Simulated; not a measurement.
# Functionals, potentials and the resistivity of LuH2 (Fm-3m), part 2 of 5

Each step names its level of theory.

So far. Step 2 (Relaxation): The largest force is now zero by symmetry and the largest stress component 0.030 GPa. Step 3 (Relaxing tightly for phonons (LDA, PAW)): The largest force is now zero by symmetry and the largest stress component 0.0050 GPa, small enough for phonons.

### Step 4. Electron–phonon run: LDA at its own relaxed cell

Level of this step: DFT LDA, scalar-relativistic, plane waves, PAW.

The functional sets the lattice constant, the bands and the force constants.

The input, input.yaml:

```yaml
crystal:
  lattice:
    - [0.0, 2.454890095, 2.454890095]
    - [2.454890095, 0.0, 2.454890095]
    - [2.454890095, 2.454890095, 0.0]
  atoms:
    - { symbol: Lu, position: [0.0, 0.0, 0.0] }
    - { symbol: H, position: [0.25, 0.25, 0.25] }
    - { symbol: H, position: [0.75, 0.75, 0.75] }
kpoints:
  mp_grid: { grid: [8, 8, 8] }
hamiltonian:
  xc: lda
scf:
  occupations: { method: methfessel_paxton, width: 0.2 }
output:
  eigenvalues: true
phonons:
  method: dfpt
  qmesh: [2, 2, 2]
  temperatures: { t_max: 1000, t_step: 50 }
  qpath:
    path:
      - [[0.0, 0.0, 0.0], [0.5, 0.0, 0.5], [0.625, 0.25, 0.625]]
      - [[0.375, 0.375, 0.75], [0.0, 0.0, 0.0], [0.5, 0.5, 0.5], [0.5, 0.25, 0.75], [0.5, 0.0, 0.5]]
    npoints: 10
  electrical_resistivity:
    mesh: [12, 12, 12]
    temperatures: [20.0, 50.0, 80.0, 100.0, 150.0, 200.0, 273.0, 300.0, 400.0, 500.0, 600.0, 800.0]
  superconductivity: { mesh: [12, 12, 12], eliashberg_equations: false }
```

The run is started by

```bash
$ dft run input.yaml --threads 8 --pin off --max-ram 16384MiB --backend cpu --events-out ev --progress --plain --runs-dir out
```

Numbers of over 12 decimals in the logs are rounded to 6 here.

The program printed:

```text
[...]
Crystal: 3 atoms, lattice volume = 29.589 Å³
Basis set: ecut = 420 eV, 561 PW (Γ), exchange–correlation on 48×48×48 points (8 copies of the dense FFT grid, shifted against one another)
Bands: 18, of which v1, the nominal top of the filled ones, is band 14 counted from 1 (13 counted from 0)
Symmetry: 48 space group operations
k-points: 29 of 512
[...]
SCF iter   1: F=—  HF=-14526.514995 eV  |F-HF|=—  |Δ(HF+E_count)|=         —  Δρ=1.10e-2  dr2=2.42e-2  ethr=1.77e-3  ⟨swp⟩=5.4  Hψ=2859  notcnv=0
[...]
SCF iter  11: F=-14526.504248 eV  HF=-14526.504248 eV  |F-HF|=7.28e-12  |Δ(HF+E_count)|=  7.28e-12  S|Δr|=    0.00e0  Δρ=5.04e-8  dr2=2.88e-13  ethr=1.00e-12  ⟨swp⟩=9.1  Hψ=3039  notcnv=0
SCF 1 converged in 11 iterations: F = -14526.504248 eV  dr2 = 2.88e-13
[...]
phonons: the bands overlap, so this run is a metal and interpolates without the dipole-dipole term. If the crystal is really an insulator or semiconductor, its LO-TO splitting is missing
NSCF: frozen V_eff on 29 k-points
WARN: eigensolver did not converge in 2 slots of this pass, the one above among them; of largest residual over every band (k=13): 1 band(s) unlocked (lowest unlocked band 17, counted from 0; max residual 3.44e-4 eV among the unlocked bands, 3.44e-4 eV over every band); of lowest unlocked band (k=13): band 17
[...]
DFPT response loops at q = (0, 0, 0) (fractional): preconditioner auto → Kerker (q_TF=auto, 2.687 Å⁻¹) (partly filled bands, converged f_vac=0.000); β = 1.00, the filter's whole step (`scf.mixing.beta` (0.50) is not read by the response loops under this deck's `scf.mixing.preconditioner`; to damp them name `kerker` or `kerker_dos`, under which they read `scf.mixing.beta`, and type it under 1.00, their step now; both keys bind the ground state too); Broyden in place of MSR1
[...]
SCF iter   1: F=—  HF=-14526.514995 eV  |F-HF|=—  |Δ(HF+E_count)|=         —  Δρ=1.10e-2  dr2=2.42e-2  ethr=1.77e-3  ⟨swp⟩=5.4  Hψ=2859  notcnv=0
[...]
SCF iter  11: F=-14526.504248 eV  HF=-14526.504248 eV  |F-HF|=5.46e-12  |Δ(HF+E_count)|=  7.28e-12  S|Δr|=    0.00e0  Δρ=5.05e-8  dr2=2.87e-13  ethr=1.00e-12  ⟨swp⟩=3.7  Hψ=1496  notcnv=0
SCF 2 converged in 11 iterations: F = -14526.504248 eV  dr2 = 2.87e-13
[...]
SCF converged after 11 iterations
Stability not checked: this state was not tested for a lower state beside it, because cold or Methfessel-Paxton smearing, or corrected tetrahedra, fill the levels in a way that the test cannot read (fill_not_monotonic; see scf.lower_state_search)
Free energy (F): -14526.504248 eV
[...]
Internal energy: -14526.499094 eV  (E = F + TS)
E sigma→0 (E₀):  -14526.502959 eV
Entropy (-TS):   -0.005154 eV (-1.718 meV/atom)
Fermi energy:    14.078567 eV
[...]
--- Band table (eV; the first three rows and the last of 29) ---
  k-point 0: bands = [... 10 lower, 9.4030, 9.4030, 13.9158, 15.4535, 15.4535, 15.4535, 18.4873, 18.4873]
  k-point 1: bands = [... 10 lower, 9.3887, 9.4035, 12.4590, 15.6592, 15.6592, 17.3642, 18.2575, 18.2575]
  k-point 2: bands = [... 10 lower, 9.3644, 9.4046, 11.0781, 15.8805, 15.8805, 18.3047, 18.3047, 19.4432]
  k-point 28: bands = [... 10 lower, 9.3630, 9.7205, 9.7205, 12.9262, 15.9533, 20.5025, 21.0460, 21.0460]
--- Phonons (Γ-DFPT): 2 representative perturbations + reference (Σ response iterations 9) ---
  ASR residual: 7.973e-6 → 0.000e0 eV/Å²; symmetrization residual: 2.441e-8 eV/Å²
  ASR residual per site (eV/Å²): 5.14e-6 7.97e-6 7.97e-6
  Γ frequencies (cm⁻¹): 0.00 0.00 0.00 1018.43 1018.43 1018.43 1210.60 1210.60 1210.60
--- Phonons (arbitrary-q DFPT): 3 irreducible q on the 2×2×2 mesh ---
  q = [0.0000, 0.0000, 0.0000] (star 1, of the zone-centre solve; hermiticity 6.42e-9, symmetrization 3.59e-12): -0.00 0.00 0.00 1018.43 1018.43 1018.43 1210.60 1210.60 1210.60
  q = [0.0000, 0.0000, -0.5000] (star 4, 2 solved perturbations on 150 of 512 k-point pairs; hermiticity 3.47e-7, symmetrization 1.73e-7): 87.16 87.16 119.90 1047.78 1047.78 1059.52 1164.85 1164.85 1171.29
  q = [0.0000, -0.5000, -0.5000] (star 3, 4 solved perturbations in 308 linear systems a pass and spin channel, the states on 95 of 512 k-point pairs; hermiticity 2.73e-9, symmetrization 1.11e-9): 116.76 116.76 164.69 1045.60 1111.71 1111.71 1127.38 1127.38 1200.27
  sum rule: each row above includes the acoustic sum rule's correction from the zone centre's row sums; it moved no ω² by more than (1.47 cm⁻¹)²
  mesh force constants: q→R imaginary residual 1.47e-17; ASR residual 7.973e-6 → 0.000e0 eV/Å²; symmetrization residual 8.882e-15 eV/Å²
  interpolated dispersion: 62 rows × 9 modes
  density of states and harmonic sums: on the 22×22×22 q-mesh, interpolated from the force constants of a 2×2×2 supercell (no non-analytic term)
  largest difference from the sums on the solved wave vectors: F 7.17e-2 eV, S 1.04e-4 and C_V 3.22e-5 eV/K
  zero-point energy: 0.434768 eV/cell   skipped modes (ω ≤ 0): 3   left out of the sums: 3.13e-5 of the cell's modes: C_V's classical limit lies that fraction below 3 k_B per atom; for a crystal, a wire or a layer, F and S can be off by more, and a phonons.interpolated_qmesh denser along its periods is the remedy for the sampling
--- Electrical resistivity: potentials and phonons of a 2×2×2 supercell ---
  scattering by harmonic phonons alone, with no dipole-dipole term; scattering by other electrons, impurities, surfaces and spin disorder is left out, and so is spin–orbit coupling
  the resistivity is that of a variational response, whose dependence on the energy is improved iteratively
  at the Fermi level of each mesh (of a tensor a third of its trace):
           mesh   spin    states/(eV spin)  plasma energy (eV)         λ      λ_tr    ħω_log (meV)
       12×12×12                     0.2889              5.1405    0.2566    0.3346          24.574
          6×6×6                     0.2828              5.0847    0.2517    0.3248          24.900
          3×3×3                     0.2822              4.8671    0.2177    0.3214          28.390
  resistivity on the deck's mesh, µΩ·cm:
     T (K)       trace/3  mesh converged            xx            yy            zz    lowest order   relaxation time
     20.00     6.5600e-3              no     6.5600e-3     6.5600e-3     6.5600e-3       1.6478e-2         8.7107e-3
     50.00     5.7191e-1             yes     5.7191e-1     5.7191e-1     5.7191e-1       8.2045e-1         5.3050e-1
     80.00      1.9262e0             yes      1.9262e0      1.9262e0      1.9262e0        2.1843e0          1.6076e0
    100.00      2.8627e0             yes      2.8627e0      2.8627e0      2.8627e0        3.1014e0          2.3425e0
    150.00      5.0389e0             yes      5.0389e0      5.0389e0      5.0389e0        5.3036e0          4.0740e0
    200.00      7.1063e0             yes      7.1063e0      7.1063e0      7.1063e0        7.4521e0          5.7353e0
    273.00      1.0187e1             yes      1.0187e1      1.0187e1      1.0187e1        1.0703e1          8.2326e0
    300.00      1.1376e1             yes      1.1376e1      1.1376e1      1.1376e1        1.1967e1          9.2040e0
    400.00      1.6030e1             yes      1.6030e1      1.6030e1      1.6030e1        1.6919e1          1.3033e1
    500.00      2.0951e1             yes      2.0951e1      2.0951e1      2.0951e1        2.2145e1          1.7115e1
    600.00      2.5987e1             yes      2.5987e1      2.5987e1      2.5987e1        2.7482e1          2.1307e1
    800.00      3.6104e1             yes      3.6104e1      3.6104e1      3.6104e1        3.8203e1          2.9748e1
  mean free path at 20 K (of a tensor a third of its trace): 22997 nm by what each carries, 20569 by the Fermi surface alone
[...]
the resistivity times a path that all electrons share, by the Fermi surface of the deck's mesh alone (a third of the trace): 1.349e-15 Ω·m²
  not converged in the mesh (λ; λ_tr; the resistivity at 20 K by 3.40 %): between neighbouring meshes, the two finest first, λ moves by 1.91 % and 13.50 %, λ_tr by 2.92 % and 1.04 % and the resistivity by up to 3.40 % and 15.42 %; an estimate, no bound, puts it up to 6.1e-7 % above the Boltzmann equation's exact value after up to 5 iterations (at most 30 are made, fewer where the estimate is under 1.0e-6 % of each spin channel's own resistivity)
  vibrations of 8 cells: unjudged by the run; compare a larger repeat
  the changes of the potential over all sites missed a rigid shift's by 0.00 % (the site terms' by 0.00 %)
  between the force constants' wavevectors the phonons are obtained by Fourier interpolation alone: along a vector of fewer than three repeats the shortest translation of the supercell is 6.943 Å, and under 7.500 Å the phonon self-energy is left out by default: enlarge phonons.supercell (under dfpt, phonons.qmesh)
--- Superconductivity: potentials and phonons of a 2×2×2 supercell ---
  pairing by harmonic phonons, in the closed forms alone; spin fluctuations are left out, and so is spin–orbit coupling
           mesh         λ    ħω_log (meV)  μ* declared at (meV)
       12×12×12    0.2566          24.574               70.016
          6×6×6    0.2517          24.900               70.828
          3×3×3    0.2177          28.390               78.266
  λ by the species' shares of the modes' patterns: Lu 0.1940, H 0.0626
  transition temperature on the deck's mesh (K), isotropic and anisotropic, restricted to the Fermi surface (FSR) and over the full bandwidth (FBW), and the last with the density of states resolved in a narrower window:
        μ*   McMillan   Allen–Dynes      iso. FSR      iso. FBW    aniso. FSR    aniso. FBW  narrow window
      0.08      0.082         0.082             -             -             -             -              -
      0.10      0.022         0.022             -             -             -             -              -
      0.12      0.004         0.004             -             -             -             -              -
      0.13      0.001         0.001             -             -             -             -              -
      0.14      0.000         0.000             -             -             -             -              -
      0.16      0.000         0.000             -             -             -             -              -
      0.20      0.000         0.000             -             -             -             -              -
  not judged without the Eliashberg equations: between neighbouring meshes, the two finest first, λ moves by 1.91 % and 13.50 %
  vibrations of 8 cells: unjudged by the run; compare a larger repeat
[...]
```

It took 23 s on 8 threads of Arm Neoverse N1, shared host; peak memory 0.61 GiB; 2.4 min of CPU time.

In the SCF lines HF is the Harris–Foulkes energy and dr2 the Hartree energy of the density residual, in eV; the loop may stop once dr2 is under the threshold and the program's other checks hold. Hψ counts applications of the Hamiltonian.

This step gave:

| Quantity | Value |
| --- | --- |
| zero point energy | 0.4348 eV/cell |
| share of imaginary modes in the plain interpolation between solved wavevectors | 0 |
| highest frequency, solved or plainly interpolated | 1211 cm⁻¹ |
| Debye temperature (second moment) | 1696 K |
| resistivity at 300 K | 11.38 μΩ cm |
| coupling constant λ | 0.2566 |
| density of states at the Fermi level | 0.2889 states/eV a spin and cell |
| log mean phonon energy ħω_log | 24.57 meV |
| transport coupling constant λ_tr | 0.3346, 0.3346, 0.3346 (xx, yy, zz) |
| Drude plasma energy | 5.14, 5.14, 5.14 eV (xx, yy, zz) |
| resistivity times mean free path | 13.49, 13.49, 13.49 × 10⁻¹⁶ Ω m² (xx, yy, zz) |
| second-moment phonon energy ħω₂ | 70.02 meV |

Solved on the 2×2×2 mesh alone; all other wavevectors are interpolated. Phonon branches along the path, in cm⁻¹:

```csv
point,branch 1,branch 2,branch 3,branch 4,branch 5,branch 6,branch 7,branch 8,branch 9
Γ,0,0,0,1018,1018,1018,1211,1211,1211
X,117,117,165,1046,1112,1112,1127,1127,1200
U,112,120,147,1058,1103,1106,1128,1131,1180
jump to K,112,120,147,1058,1103,1106,1128,1131,1180
Γ,0,0,0,1018,1018,1018,1211,1211,1211
L,87,87,120,1048,1048,1060,1165,1165,1171
W,108,136,136,1075,1077,1116,1116,1160,1163
X,117,117,165,1046,1112,1112,1127,1127,1200
```

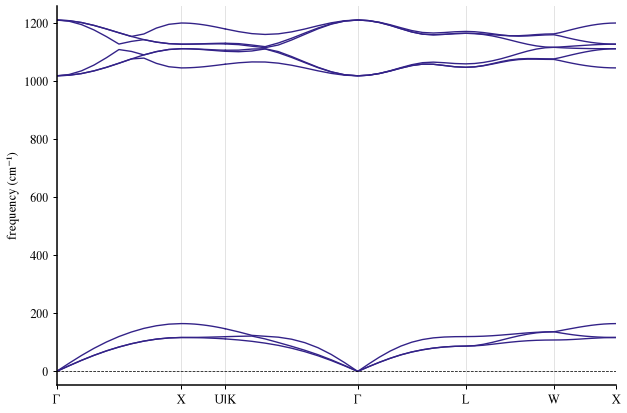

Phonon branches along the path.

The Eliashberg function α²F has structure finer than the step of the table below, so its rows give means over 10 meV, whole bins alone (the curve runs from 0.586 to 150 meV). Peaks (meV: height): α²F 14.7: 0.295, 133.1: 0.227, 143.6: 0.522; α²F tr 15.8: 0.420, 133.1: 0.322, 143.6: 0.768.

Eliashberg function α²F against phonon energy; means over each step:

```csv
phonon energy (meV),α²F,α²F tr
10,0.0760,0.0931
20,0.0629,0.0963
30,0,0
40,0,0
50,0,0
60,0,0
70,0,0
80,0,0
90,0,0
100,0,0
110,0,0
120,0,0
130,0.0935,0.126
140,0.285,0.360
```

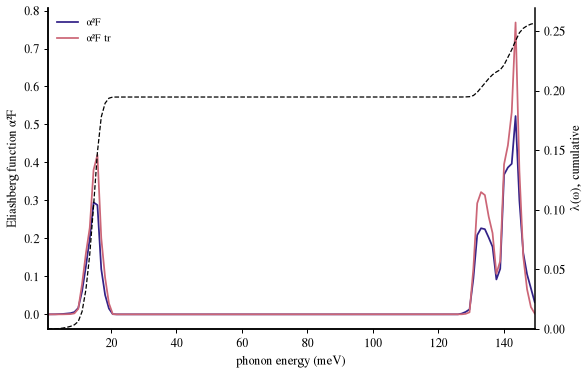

Eliashberg function α²F, plotted against phonon energy. The dashed line is the running λ.

Phonon-limited, linearised Boltzmann equation on a 12x12x12 mesh. Resistivity, along x against temperature:

```csv
temperature (K),"resistivity, along x (μΩ cm)"
20,0.00656
50,0.572
80,1.93
100,2.86
150,5.04
200,7.11
273,10.2
300,11.4
400,16.0
500,20.9
600,26.0
800,36.1
```

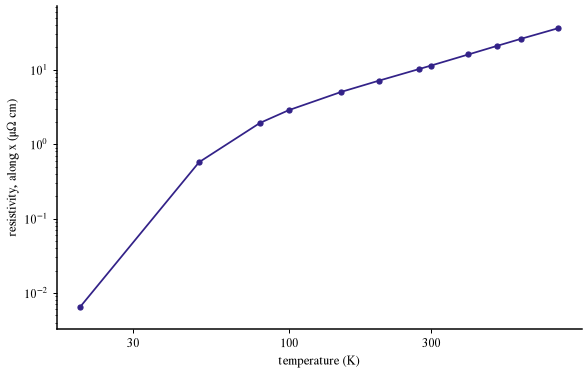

Resistivity, along x, plotted against temperature.

Resistivity, by row:

```csv
T (K),ρ_xx (μΩ cm),ρ_yy,ρ_zz,"ρ by Ziman's lowest order, mean","ρ by relaxation times, mean",within 2 % of the coarser mesh
20,0.00656,0.00656,0.00656,0.01648,0.008711,no
50,0.5719,0.5719,0.5719,0.8205,0.5305,yes
80,1.926,1.926,1.926,2.184,1.608,yes
100,2.863,2.863,2.863,3.101,2.343,yes
150,5.039,5.039,5.039,5.304,4.074,yes
200,7.106,7.106,7.106,7.452,5.735,yes
273,10.19,10.19,10.19,10.7,8.233,yes
300,11.38,11.38,11.38,11.97,9.204,yes
400,16.03,16.03,16.03,16.92,13.03,yes
500,20.95,20.95,20.95,22.14,17.11,yes
600,25.99,25.99,25.99,27.48,21.31,yes
800,36.1,36.1,36.1,38.2,29.75,yes
```

Some points of the scattering mesh along the symmetry lines, up to three branches each (those of largest λ), at most 39 rows; the frequencies are those of the scattering step, which can differ from the solved and plainly interpolated ones; single rows converge slowly. Mode couplings:

```csv
q1,q2,q3,branch,ħω (meV),λ_q,half width (meV)
0.3333,0,0.3333,3,17.9,0.117,0.0341
0.3333,0,0.3333,7,142.1,0.0242,0.443
0.3333,0,0.3333,9,143.1,0.029,0.539
0.25,0.25,0.5,1,11.78,0.017,0.00214
0.25,0.25,0.5,3,14.92,0.197,0.0399
0.25,0.25,0.5,7,138.3,0.0173,0.301
0.3333,0.3333,0.3333,1,9.74,0.0266,0.00229
0.3333,0.3333,0.3333,2,9.74,0.0266,0.00229
0.3333,0.3333,0.3333,3,14.13,0.134,0.0242
0.5,0.3333,0.6667,1,13.01,0.0857,0.0132
0.5,0.3333,0.6667,2,15.68,0.0331,0.00739
0.5,0.3333,0.6667,3,16.35,0.0836,0.0203
0.5,0,0.5,1,14.48,0.0337,0.0064
0.5,0,0.5,2,14.48,0.0337,0.0064
0.5,0,0.5,7,139.8,0.0235,0.416
```

The Eliashberg function α²F has structure finer than the step of the table below, so its rows give means over 10 meV, whole bins alone (the curve runs from 0.586 to 150 meV). Peaks (meV: height): α²F 14.7: 0.295, 133.1: 0.227, 143.6: 0.522; Lu 14.7: 0.294; H 133.1: 0.226, 143.6: 0.522.

The Eliashberg function α²F by phonon energy; means over each step:

```csv
phonon energy (meV),α²F,Lu,H
10,0.0760,0.0757,2.0e-4
20,0.0629,0.0628,8.4e-5
30,0,0,0
40,0,0,0
50,0,0,0
60,0,0,0
70,0,0,0
80,0,0,0
90,0,0,0
100,0,0,0
110,0,0,0
120,0,0,0
130,0.0935,2.0e-4,0.0933
140,0.285,3.1e-4,0.284
```

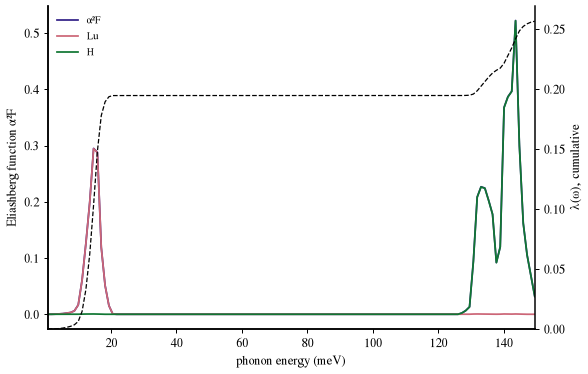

Eliashberg function α²F, plotted against phonon energy. The dashed line is the running λ.

λ by element:

```csv
share in the modes' patterns,λ
Lu,0.194
H,0.06256
```

λ by pair of elements:

```csv
motions of the sites of,λ
Lu-Lu,0.2187
Lu-H,-0.03346
H-H,0.07139
```

Largest shares of lambda; single rows converge slowly. Strongest modes:

```csv
q1,q2,q3,star,branch,ħω (meV),λ_q,half width (meV)
0.08333,0.1667,-0.5,48,3,15.27,0.1881,0.03982
0.08333,0.25,-0.4167,48,3,16.07,0.1775,0.04158
0.08333,0.25,-0.3333,48,3,15.65,0.1759,0.0391
0.08333,0.25,-0.5,48,3,16.34,0.1588,0.03847
0.08333,0.25,-0.25,48,3,15.41,0.1579,0.03403
0.08333,0.1667,0.4167,48,3,14.84,0.1356,0.02711
0.1667,0.3333,-0.4167,48,3,16.65,0.1283,0.03228
0.08333,0.3333,-0.5,48,3,17.93,0.1202,0.0351
```

300 K. Cumulative share of the conductivity, along x against mean free path:

```csv
mean free path (nm),"cumulative share of the conductivity, along x"
7.94,0.00512
8.91,0.0131
10,0.0489
11.2,0.258
12.6,0.688
14.1,0.911
```

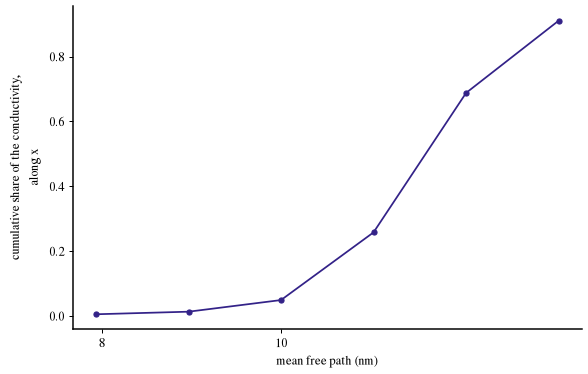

Cumulative share of the conductivity, along x against mean free path.

Resistivity by mesh:

```csv
mesh,T (K),mean rho (μΩ cm)
12x12x12,20,0.00656
12x12x12,300,11.38
12x12x12,800,36.1
6x6x6,20,0.006783
6x6x6,300,11.37
6x6x6,800,36.71
3x3x3,20,0.006253
3x3x3,300,10.33
3x3x3,800,33.45
```

Harmonic mean-square displacement, third of the trace. U eq, by row:

```csv
T (K),Lu1 U_eq (Å²),H2 U_eq (Å²),H3 U_eq (Å²)
0,9.50e-4,0.0153,0.0153
100,0.00169,0.01565,0.01565
300,0.00447,0.01693,0.01693
600,0.00884,0.02079,0.02079
```

Harmonic. Thermo, by row:

```csv
T (K),F_vib (meV/atom),S (J/mol-atom/K),C_V (J/mol-atom/K)
0,144.9,0,0
50,144.7,1.859,4.004
100,142.7,5.708,6.795
150,138.9,8.645,7.631
200,133.8,10.92,8.253
250,127.7,12.86,9.178
300,120.5,14.63,10.42
350,112.5,16.35,11.83
400,103.6,18.02,13.25
450,93.82,19.66,14.57
500,83.22,21.26,15.77
550,71.8,22.81,16.82
600,59.59,24.31,17.73
650,46.61,25.76,18.52
700,32.9,27.16,19.2
750,18.47,28.51,19.8
800,3.36,29.8,20.31
850,-12.41,31.05,20.75
900,-28.81,32.24,21.14
950,-45.82,33.4,21.48
1000,-63.41,34.5,21.77
```

Some states were left unconverged by the eigensolver. By its own test the run is not converged in the mesh. λ = 0.257 and 11.4 μΩ cm at 300 K.

(Part 2 of 5 ends here.)

[Logs are printed without paths, hosts, clocks, repeated set-up lines and the standing remarks that a program may print on its own settings, such as how far it seeks lower states.]

[Hosts, paths, dates, database ids (printed as entryN), source tags and the programs' standing remarks are cut or masked in the printed files.]
